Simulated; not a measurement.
# Scatterers in a linear C chain, part 2 of 5

Aim: how strongly do single defects scatter electrons in this chain?

DFT LDA, plane waves, PAW; relaxation of a chain's period (the session's first sound run).

So far. Step 2 (Relaxation of atoms and period): The cell's length comes to 1.275 Å with no moment. Step 3 (The wire at its relaxed period): At the computed energy nearest the Fermi level there are 2 channels a spin, and the thermal average gives 2.00 G₀.

**4. Relaxing the junction, 18 atoms, defect HH set into the chain**

This step: DFT LDA, plane waves, PAW; relaxation of a junction in a chain, ends held.

System of this step: linear C chain, HH set into the chain. The cell holds 18 atoms: 16 C and 2 H. Cell: a = 7.500 Å, b = 7.500 Å, c = 21.876 Å, α = 90.0°, β = 90.0°, γ = 90.0°. Regions: held atoms, 7 atoms (7 C); free atoms, 11 atoms (9 C and 2 H). Vacuum lies along a and b. The structure's axis is c.

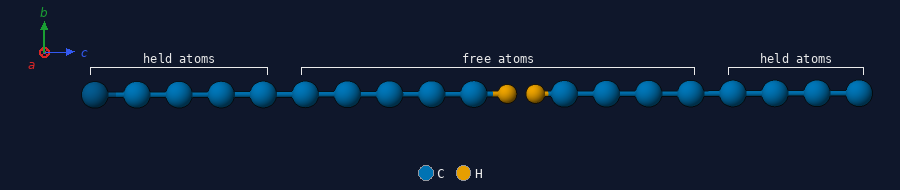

The cell of this step (carbon blue, hydrogen orange). Some periodic images of atoms are drawn too.

11 atoms at the defect are free to relax, while 7 stay where the perfect chain has them, so that the ends still repeat as a lead.

Contents of input.yaml:

```yaml
crystal:
  lattice:
    - [7.5, 0.0, 0.0]
    - [0.0, 7.5, 0.0]
    - [0.0, 0.0, 21.8761574274]
  atoms:
    - { symbol: C, position: [0.5, 0.5, 0.0] }
    - { symbol: C, position: [0.5, 0.5, 0.058301936] }
    - { symbol: C, position: [0.5, 0.5, 0.116603873] }
    - { symbol: C, position: [0.5, 0.5, 0.174905809] }
    - { symbol: C, position: [0.5, 0.5, 0.233207746] }
    - { symbol: C, position: [0.5, 0.5, 0.291509682] }
    - { symbol: C, position: [0.5, 0.5, 0.349811618] }
    - { symbol: C, position: [0.5, 0.5, 0.408113555] }
    - { symbol: C, position: [0.5, 0.5, 0.466415491] }
    - { symbol: C, position: [0.5, 0.5, 0.591886445] }
    - { symbol: C, position: [0.5, 0.5, 0.650188382] }
    - { symbol: C, position: [0.5, 0.5, 0.708490318] }
    - { symbol: C, position: [0.5, 0.5, 0.766792254] }
    - { symbol: C, position: [0.5, 0.5, 0.825094191] }
    - { symbol: C, position: [0.5, 0.5, 0.883396127] }
    - { symbol: C, position: [0.5, 0.5, 0.941698064] }
    - { symbol: H, position: [0.5, 0.5, 0.512881604] }
    - { symbol: H, position: [0.5, 0.5, 0.551736691] }
kpoints:
  mp_grid: { grid: [1, 1, 3] }
scf:
  occupations: { method: fermi_dirac, width: 0.05 }
hamiltonian:
  xc: lda
relax:
  constraints: [{ sites: [0, 1, 2, 3, 13, 14, 15] }]
  f_tol: 0.03
  max_steps: 40
```

On the command line:

```sh
dft run input.yaml --threads 4 --pin off --max-ram 8192MiB --backend cpu --events-out ev --progress --plain --runs-dir out
```

Numbers of over 12 decimals in the logs are rounded to 6 here.

Output:

```text
[...]
Crystal: 18 atoms, lattice volume = 1230.534 Å³
Basis set: ecut = 420 eV, 24089 PW (Γ)
Bands: 51, of which v1, the nominal top of the filled ones, is band 33 counted from 1 (32 counted from 0)
Symmetry: 8 space group operations
[...]
k-points: 2 of 3 (time reversal used)
[...]
SCF iter   1: F=—  HF=-3894.934261 eV  |F-HF|=—  |Δ(HF+E_count)|=         —  Δρ=5.59e-3  dr2=4.72e-1  ethr=1.77e-3  ⟨swp⟩=12.5  Hψ=690  notcnv=0  defer=7
[...]
SCF iter   9: F=-3894.887522 eV  HF=-3894.887516 eV  |F-HF|=6.53e-6  |Δ(HF+E_count)|=   8.86e-5  Δρ=2.70e-5  dr2=5.95e-6  ethr=3.41e-8  ⟨swp⟩=4.0  Hψ=308  notcnv=0
SCF 1 converged in 9 iterations: F = -3894.887522 eV  dr2 = 5.95e-6
[...]
relax step   1: F+E_penalty+E_count = -3894.88752226 eV  Δ(F+E_penalty+E_count) = +0.000e0 eV  max|allowed force component| = 1.806e1 eV/Å  Δτ_max = 0.0000 Å  (9 SCF iters, dr2 threshold 2.25e-5 eV, accepted)
[...]
SCF iter   9: F=-3896.929685 eV  HF=-3896.929691 eV  |F-HF|=6.00e-6  |Δ(HF+E_count)|=   7.11e-6  Δρ=4.31e-5  dr2=1.63e-5  ethr=1.52e-7  ⟨swp⟩=2.0  Hψ=314  notcnv=0
SCF 2 converged in 9 iterations: F = -3896.929685 eV  dr2 = 1.63e-5
[...]
relax step   2: F+E_penalty+E_count = -3896.92968484 eV  Δ(F+E_penalty+E_count) = -2.042e0 eV  max|allowed force component| = 1.773e0 eV/Å  Δτ_max = 0.1703 Å  (9 SCF iters, dr2 threshold 1.00e-4 eV, accepted)
SCF iter   1: F=—  HF=-3897.027595 eV  |F-HF|=—  |Δ(HF+E_count)|=         —  Δρ=2.97e-3  dr2=7.97e-2  ethr=1.55e-3  ⟨swp⟩=3.0  Hψ=202  notcnv=0  defer=21
[...]
SCF iter   7: F=-3896.998508 eV  HF=-3896.998520 eV  |F-HF|=1.22e-5  |Δ(HF+E_count)|=   9.13e-5  Δρ=5.59e-5  dr2=2.59e-5  ethr=1.52e-7  ⟨swp⟩=3.0  Hψ=314  notcnv=0
SCF 3 converged in 7 iterations: F = -3896.998508 eV  dr2 = 2.59e-5
[...]
relax step   3: F+E_penalty+E_count = -3896.99850753 eV  Δ(F+E_penalty+E_count) = -6.882e-2 eV  max|allowed force component| = 4.124e-1 eV/Å  Δτ_max = 0.0486 Å  (7 SCF iters, dr2 threshold 1.00e-4 eV, accepted)
[...]
relax step   4: F+E_penalty+E_count = -3897.00005633 eV  Δ(F+E_penalty+E_count) = -1.549e-3 eV  max|allowed force component| = 5.347e-2 eV/Å  Δτ_max = 0.0069 Å  (7 SCF iters, dr2 threshold 1.06e-5 eV, accepted)
SCF iter   1: F=—  HF=-3897.000490 eV  |F-HF|=—  |Δ(HF+E_count)|=         —  Δρ=4.63e-5  dr2=2.67e-5  ethr=2.18e-7  ⟨swp⟩=2.0  Hψ=155  notcnv=0  defer=21
[...]
SCF iter   6: F=-3897.000084 eV  HF=-3897.000084 eV  |F-HF|=4.70e-8  |Δ(HF+E_count)|=   5.69e-8  Δρ=2.26e-6  dr2=6.42e-8  ethr=1.52e-10  ⟨swp⟩=4.0  Hψ=330  notcnv=0
SCF 5 converged in 6 iterations: F = -3897.000084 eV  dr2 = 6.42e-8
relax step   5: F+E_penalty+E_count = -3897.00008361 eV  Δ(F+E_penalty+E_count) = -2.727e-5 eV  max|allowed force component| = 6.530e-3 eV/Å  Δτ_max = 0.0007 Å  (6 SCF iters, accepted)
SCF converged after 6 iterations
Free energy (F): -3897.000084 eV
[...]
Internal energy: -3897.000076 eV  (E = F + TS)
E sigma→0 (E₀):  -3897.000080 eV
Entropy (-TS):   -0.000008 eV (-0.000 meV/atom)
Fermi energy:    -3.925682 eV
[...]
--- Forces (eV/Å), atoms counted from 1 ---
  atom   1  C     -0.00000000     0.00000000    -2.85263717
  atom   2  C     -0.00000000     0.00000000     2.99949417
  atom   3  C     -0.00000000     0.00000000    -3.47468428
  atom   4  C     -0.00000000     0.00000000    -1.03068132
  atom   5  C      0.00000000     0.00000000     0.00098281
  atom   6  C     -0.00000000     0.00000000    -0.00227552
  atom   7  C     -0.00000000     0.00000000     0.00089236
  atom   8  C      0.00000000     0.00000000    -0.00220788
  atom   9  C      0.00000000     0.00000000     0.00647945
  atom  10  C      0.00000000     0.00000000    -0.00571574
  atom  11  C     -0.00000000     0.00000000     0.00363379
  atom  12  C      0.00000000     0.00000000    -0.00235684
  atom  13  C     -0.00000000     0.00000000     0.00200314
  atom  14  C      0.00000000     0.00000000     4.63041029
  atom  15  C      0.00000000     0.00000000    -3.18594762
  atom  16  C      0.00000000     0.00000000     2.91357420
  atom  17  H     -0.00000000     0.00000000    -0.00653044
  atom  18  H      0.00000000     0.00000000     0.00583685
  max |Σ_I F_I| component: 2.70e-4 eV/Å
--- Relaxed structure (5 steps of the walk, 5 accepted, 0 SCFs on fresh bases) ---
  F+E_penalty+E_count = -3897.00008361 eV   max|allowed force component| = 6.530e-3 eV/Å
  atoms:
    - { symbol: C, position: [0.5, 0.5, 0.0] }
    - { symbol: C, position: [0.5, 0.5, 0.058301936] }
    - { symbol: C, position: [0.5, 0.5, 0.116604] }
    - { symbol: C, position: [0.5, 0.5, 0.174906] }
    - { symbol: C, position: [0.5, 0.5, 0.230561] }
    - { symbol: C, position: [0.5, 0.5, 0.288672] }
    - { symbol: C, position: [0.5, 0.5, 0.343969] }
    - { symbol: C, position: [0.5, 0.5, 0.402755] }
    - { symbol: C, position: [0.5, 0.5, 0.457288] }
    - { symbol: C, position: [0.5, 0.5, 0.598525] }
    - { symbol: C, position: [0.5, 0.5, 0.653098] }
    - { symbol: C, position: [0.5, 0.5, 0.711809] }
    - { symbol: C, position: [0.5, 0.5, 0.767229] }
    - { symbol: C, position: [0.5, 0.5, 0.825094191] }
    - { symbol: C, position: [0.5, 0.5, 0.883396] }
    - { symbol: C, position: [0.5, 0.5, 0.941698] }
    - { symbol: H, position: [0.5, 0.5, 0.503865] }
    - { symbol: H, position: [0.5, 0.5, 0.551950] }
```

Elapsed: 7.6 s, on 4 threads of AMD EPYC 9R14 (Zen 4), shared host; peak memory 0.96 GiB.

Relaxation path:

| step | energy less that of the first step (eV) | largest force component (eV/Å) |
| --- | --- | --- |
| 1 | 0.0000 | 18.0565 |
| 2 | -2.0422 | 1.7732 |
| 3 | -2.1110 | 0.4124 |
| 4 | -2.1125 | 0.0535 |
| 5 | -2.1126 | 0.0065 |

The run keeps the 8 symmetry operations that it works with, so distortions that break them were not tested.

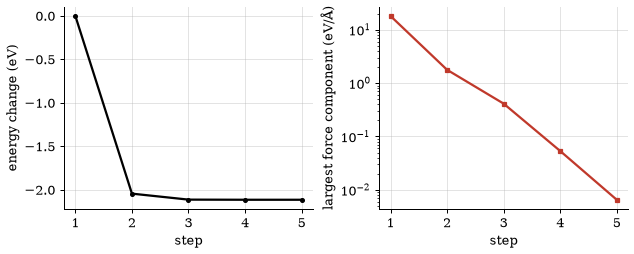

Energy and largest force along the relaxation.

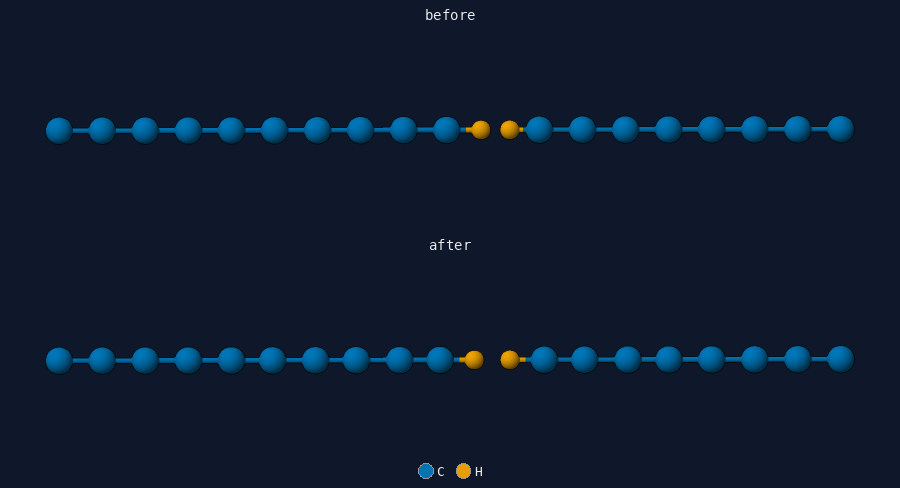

The structure before and after the relaxation, drawn at the same scale.

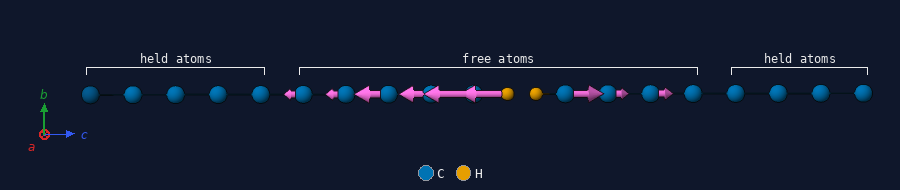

Displacements in the relaxation, exaggerated; the longest in the cell stands for 0.20 Å. Some periodic images of atoms are drawn too.

The atoms that moved most (Å):

```
atom     dx     dy      dz  length
  C9  0.000  0.000  -0.200   0.200
 H17  0.000  0.000  -0.197   0.197
 C10  0.000  0.000   0.145   0.145
  C7  0.000  0.000  -0.128   0.128
  C8  0.000  0.000  -0.117   0.117
 C12  0.000  0.000   0.073   0.073
 C11  0.000  0.000   0.064   0.064
  C6  0.000  0.000  -0.062   0.062
```

The largest force component on a free atom ends at 0.007 eV/Å, under the limit of 0.03. The first H ends nearest to C at 1.02 Å.

**5. Transmission between the leads, 18 atoms, defect HH set into the chain**

This step: DFT LDA, plane waves, PAW; transmission of a junction in a chain.

The cell is now read as a scatterer between two semi-infinite leads, named by two sites one period apart. The scattering states in its self-consistent potential are matched to the leads' states at each energy. One point across is taken, as for a wire in vacuum.

Contents of input.yaml:

```yaml
crystal:
  lattice:
    - [7.5, 0.0, 0.0]
    - [0.0, 7.5, 0.0]
    - [0.0, 0.0, 21.8761574274]
  atoms:
    - { symbol: C, position: [0.5, 0.5, 0.0] }
    - { symbol: C, position: [0.5, 0.5, 0.058301936] }
    - { symbol: C, position: [0.5, 0.5, 0.116603873] }
    - { symbol: C, position: [0.5, 0.5, 0.174905809] }
    - { symbol: C, position: [0.5, 0.5, 0.2305612149] }
    - { symbol: C, position: [0.5, 0.5, 0.2886715556] }
    - { symbol: C, position: [0.5, 0.5, 0.3439693885] }
    - { symbol: C, position: [0.5, 0.5, 0.4027546633] }
    - { symbol: C, position: [0.5, 0.5, 0.4572880861] }
    - { symbol: C, position: [0.5, 0.5, 0.5985254076] }
    - { symbol: C, position: [0.5, 0.5, 0.6530980208] }
    - { symbol: C, position: [0.5, 0.5, 0.7118094011] }
    - { symbol: C, position: [0.5, 0.5, 0.7672288012] }
    - { symbol: C, position: [0.5, 0.5, 0.825094191] }
    - { symbol: C, position: [0.5, 0.5, 0.883396127] }
    - { symbol: C, position: [0.5, 0.5, 0.941698064] }
    - { symbol: H, position: [0.5, 0.5, 0.503865471] }
    - { symbol: H, position: [0.5, 0.5, 0.5519496981] }
kpoints:
  mp_grid: { grid: [1, 1, 6] }
scf:
  occupations: { method: fermi_dirac, width: 0.05 }
hamiltonian:
  xc: lda
output:
  transmission:
    e_range: [-2, 2]
    de: 0.035
    kmesh: [1, 1]
    reduced_basis: true
    leads: [[15, 0]]
  dos: { projected: true, e_range: [-4, 3] }
  write_potential: true
  write_density: true
  volumetric_format: npy
  elf: true
```

Output:

```text
[...]
Crystal: 18 atoms, lattice volume = 1230.534 Å³
Basis set: ecut = 420 eV, 24089 PW (Γ)
Bands: 51, of which v1, the nominal top of the filled ones, is band 33 counted from 1 (32 counted from 0)
Symmetry: 8 space group operations
[...]
k-points: 4 of 6 (time reversal used)
[...]
SCF iter   1: F=—  HF=-3897.026740 eV  |F-HF|=—  |Δ(HF+E_count)|=         —  Δρ=5.37e-3  dr2=3.06e-1  ethr=1.77e-3  ⟨swp⟩=13.2  Hψ=1432  notcnv=0  defer=18
[...]
SCF iter  12: F=-3897.000469 eV  HF=-3897.000469 eV  |F-HF|=1.07e-8  |Δ(HF+E_count)|=   1.15e-7  Δρ=2.03e-6  dr2=7.63e-8  ethr=1.52e-10  ⟨swp⟩=25.2  Hψ=1254  notcnv=0
SCF 1 converged in 12 iterations: F = -3897.000469 eV  dr2 = 7.63e-8
[...]
transmission: 28 of 168 steps passed
transmission: 56 of 168 steps passed
[...]
transmission: 168 of 168 steps passed
WARN: The output density's exchange-correlation potential varies sharply where the density is thin. Do not read a vacuum level from v_tot or v_xc, or from such a field of the output density. On a cell that repeats whose density bears no net charge and no dipole along the vacuum's axis use v_es (v_loc + v_h of the components); under efield.dipole_correction with no amplitude use v_es + v_field, which holds any externa [...]
SCF converged after 12 iterations
Free energy (F): -3897.000469 eV
[...]
Internal energy: -3897.000461 eV  (E = F + TS)
E sigma→0 (E₀):  -3897.000465 eV
Entropy (-TS):   -0.000007 eV (-0.000 meV/atom)
Fermi energy:    -3.924779 eV
[...]
--- Band table (eV) ---
  k-point 0: bands = [... 29 lower, -5.8443, -5.8443, -4.5646, -4.5646, -3.2950, -3.2950, -1.6250, -1.6250, ... 14 higher]
  k-point 1: bands = [... 29 lower, -5.8245, -5.8245, -4.5891, -4.5891, -3.2608, -3.2608, -1.6902, -1.6902, ... 14 higher]
  k-point 2: bands = [... 29 lower, -5.7849, -5.7849, -4.6373, -4.6373, -3.1908, -3.1908, -1.8091, -1.8091, ... 14 higher]
  k-point 3: bands = [... 29 lower, -5.7651, -5.7651, -4.6613, -4.6613, -3.1544, -3.1544, -1.8655, -1.8655, ... 14 higher]
--- Transmission ---
  basis      : 497 plane waves across, 28 finite elements along
  points     : 1, standing for a mesh of 1 x 1
[...]
crystal 0  : C1, at the sites [15, 0], period 1.2754 Å, over 10.20 Å; its Hamiltonian steps by up to 4.7 meV
[...]
filled         : 46.5 meV under the level at which it is neutral
    channels       : 2.000000e0 a spin
[...]
junction   : crystal 0 to crystal 0, -0.11 to 20.49 Å
    transmission   : 3.286475e-2 a spin
    error estimate : 4.966767e-6 a spin from the reduction of the transverse basis, at the most 1.186977e-5 at 1.955000 eV
    conductance    : 4.5361e12 S/m² at 300 K (4.5372e12 on every other energy)
    error estimate : 0.0 % from the energy spacing and 0.0 % from band edges of the leads and from resonances (wavevectors taken as independent; lower de), 0.0 % from the reduction of the transverse basis, 0.3 % from the steps of its leads' Hamiltonians or their offsets (lay more layers), 1.6 % from the distance to neutral
    resistance     : 2.1682e-1 Ω µm² beyond half of each lead's own
```

The job ended after 15 s (4 threads; peak memory 1.4 GiB; 48 s of CPU time).

Numbers from this step:

| Property | Result |
| --- | --- |
| transmission at the energy nearest the Fermi level, one spin | 0.03286 |
| step of the lead's Hamiltonian | 4.7 meV |
| conductance of the junction | 0.03293 G₀ |

The transmission, one spin by energy, zero at the Fermi level:

```
energy (eV)  transmission, one spin
     -2.000                  0.0290
     -1.790                  0.0275
     -1.615                  0.0264
     -1.405                  0.0256
     -1.195                  0.0255
     -0.985                  0.0259
     -0.810                  0.0266
     -0.600                  0.0277
     -0.390                  0.0293
     -0.215                  0.0307
     -0.005                  0.0329
      0.205                  0.0354
      0.415                  0.0386
      0.590                  0.0419
      0.800                  0.0468
      1.010                  0.0533
      1.185                  0.0601
      1.395                  0.0705
      1.605                  0.0839
      1.815                   0.101
```

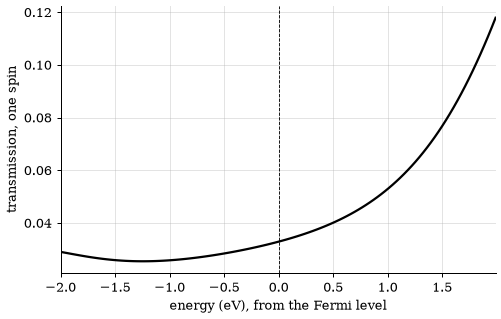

Transmission, one spin against energy.

The open channels of the lead, one spin stays at 2 for energy from -2 to 1.99 eV.

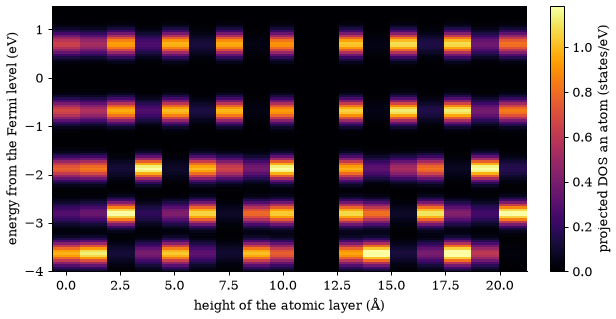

Projected DOS an atom over height of the atomic layer and energy from the Fermi level.  broadened by a Gaussian of 0.15 eV, since few k-points sample the long cell.

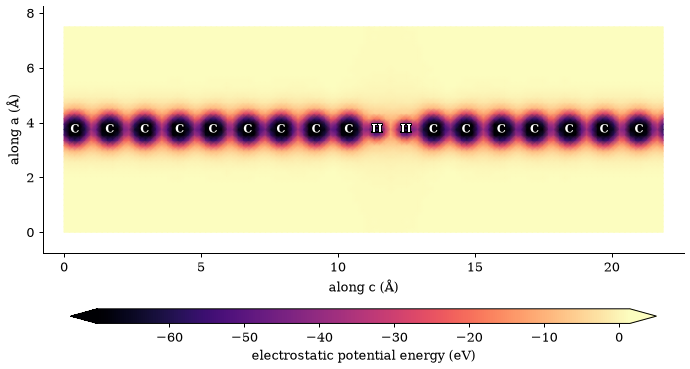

Electrostatic potential energy in the ca plane at fractional y = 0.500, with atoms of C and H within 0.2 Å of it. With pseudopotentials it is smooth inside the atoms' cores, unlike the true potential.

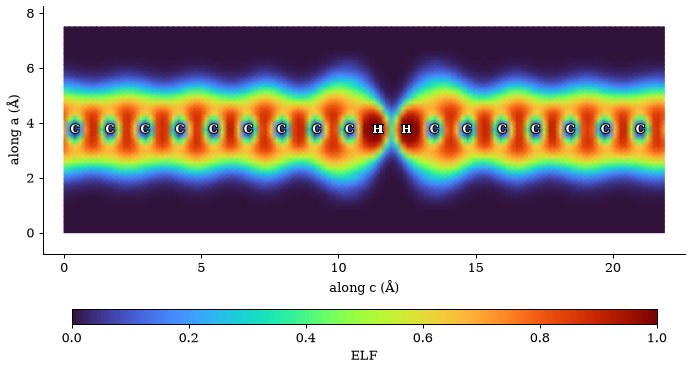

ELF in the ca plane at fractional y = 0.500, with atoms of C and H within 0.2 Å of it. It is the smooth field of the valence electrons, not physical close to the nuclei.

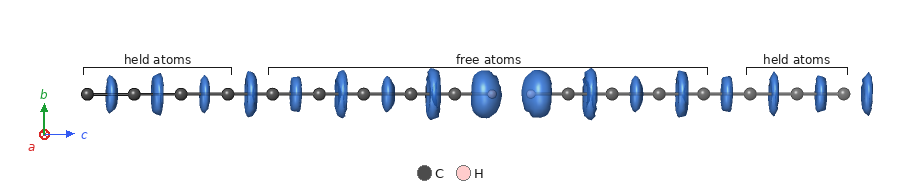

Surface of ELF = 0.85.

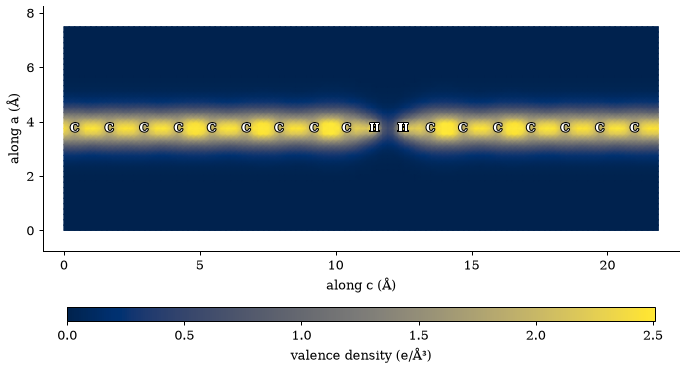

Valence density in the ca plane at fractional y = 0.500, with atoms of C and H within 0.2 Å of it. It is the smooth field of the valence electrons, not physical close to the nuclei.

By hand: the program gives 4.5361 × 10^12 S/m² over the cell's cross-section of 56.25 Å² = 5.625 × 10^-19 m², so one cell conducts 2.552 × 10^-6 S. Divided by G0 = 2e²/h = 7.748 × 10^-5 S this is 0.0329 G0, a resistance of 392 kΩ.

The conductance is 0.0329 G₀, with 2 channels a spin open in the lead. The lead's Hamiltonian steps by 4.7 meV, which the program lets pass, though it counts in the error estimate.

(Part 2 of 5 ends here.)

[Logs are printed without paths, hosts, clocks, repeated set-up lines and the standing remarks that a program may print on its own settings, such as how far it seeks lower states.]

[Hosts, paths, dates, database ids (printed as entryN), source tags and the programs' standing remarks are cut or masked in the printed files.]
